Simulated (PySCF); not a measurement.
# Geometry relaxation, with input and output: SiH$_{4}$

System: SiH$_{4}$, SMILES [SiH4].
Method: PBE0-D3(BJ)/def2-SVP geometry optimisation, gas phase (PySCF 2.14.0).

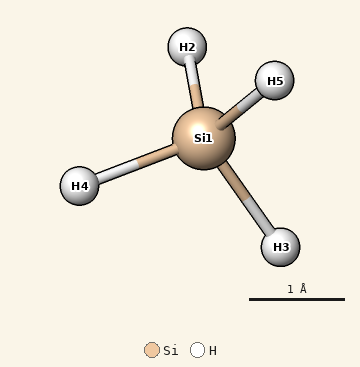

*The input geometry (ball-and-stick view, seen at a tilt; atoms are numbered from 1 in the order of the input).*

**The input**
```
{"job": {"xc": "PBE0", "basis": "def2-SVP", "d3": "d3bj", "grid": 2, "kind": "geom", "shake": 0.01}, "charge": 0, "multiplicity": 1}
Si     0.020497    -0.025505     0.004237
H     -0.294794    -0.931458    -1.093462
H     -0.753398     1.243149    -0.220486
H      1.466781     0.281018     0.031685
H     -0.414138    -0.604030     1.257321
```

The first line tells a small driver script what to run in PySCF; the rest is the geometry in Å.

Command:
```bash
OMP_NUM_THREADS=1 python <driver script> task.json out
```

**Output**
```
step   0  E = -291.65286995  max force = 0.018502
step   1  E = -291.65429778  max force = 0.002273
step   2  E = -291.65431049  max force = 0.000234
optimisation converged
```

**Trajectory as extended XYZ (Å, eV, eV/Å), 3 frames, from step=0 to step=2**
```
5
Properties=species:S:1:pos:R:3:forces:R:3 step=0 energy=-7936.27883
Si    0.0205   -0.0255    0.0042   -0.1213   0.9514  -0.3598
H    -0.2948   -0.9315   -1.0935   -0.0657  -0.4818  -0.5088
H    -0.7534    1.2431   -0.2205    0.1219  -0.0812   0.0376
H     1.4668    0.2810    0.0317    0.2580   0.0113   0.0212
H    -0.4141   -0.6040    1.2573   -0.1929  -0.3997   0.8098
5
Properties=species:S:1:pos:R:3:forces:R:3 step=1 energy=-7936.31768
Si    0.0068   -0.0014    0.0021    0.1169  -0.0668  -0.0106
H    -0.2825   -0.9527   -1.1120   -0.0108   0.0143  -0.0004
H    -0.7395    1.2687   -0.2126   -0.0435   0.0575  -0.0136
H     1.4744    0.2824    0.0395   -0.0403   0.0012  -0.0048
H    -0.4069   -0.6152    1.2964   -0.0222  -0.0062   0.0294
5
Properties=species:S:1:pos:R:3:forces:R:3 step=2 energy=-7936.31803
Si    0.0095   -0.0031    0.0025    0.0121  -0.0034   0.0013
H    -0.2829   -0.9517   -1.1126   -0.0050   0.0040  -0.0013
H    -0.7407    1.2697   -0.2136    0.0002  -0.0070   0.0005
H     1.4745    0.2826    0.0388   -0.0023   0.0031  -0.0007
H    -0.4081   -0.6157    1.2983   -0.0050   0.0034   0.0002
```

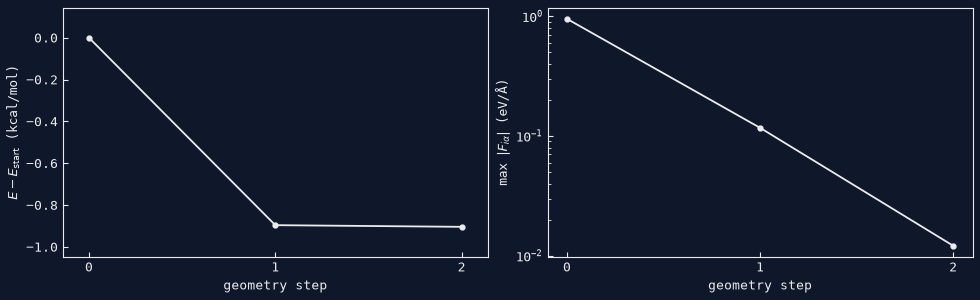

*Progress of the relaxation, step by step (steps are counted from 0).*

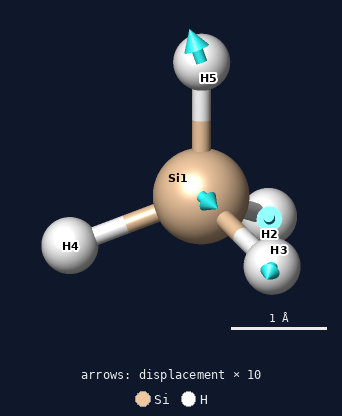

*The starting structure with the displacements as teal arrows, magnified 10 times (ball-and-stick view, seen at a tilt). The two geometries are laid on each other by the best rigid fit.*

The energy falls by 0.90 kcal/mol in 2 geometry steps. The largest force component goes from 0.95 to 0.012 eV/Å. H5 moves most after the best rigid fit: 0.038 Å. By element the largest moves are H 0.038 Å, Si 0.026 Å. Among the contacts that change: Si1–H5 1.447 → 1.493 Å, Si1–H2 1.458 → 1.493 Å, Si1–H4 1.479 → 1.493 Å, Si1–H3 1.503 → 1.493 Å. Among the angles that change: H2–Si1–H3 107.5° → 109.6°. (Atoms are counted from 1 in the order of the input.)

**Results in brief**

```tsv
quantity	value
outcome	converged
total energy	−291.654310 hartree
dipole moment	0.01 D
point group	Td
hardware	1 CPU thread, shared host
wall time	2.9 s
peak memory	0.26 GiB
```

Hardware used: one thread of Arm Neoverse N1. The machine was shared with other jobs.
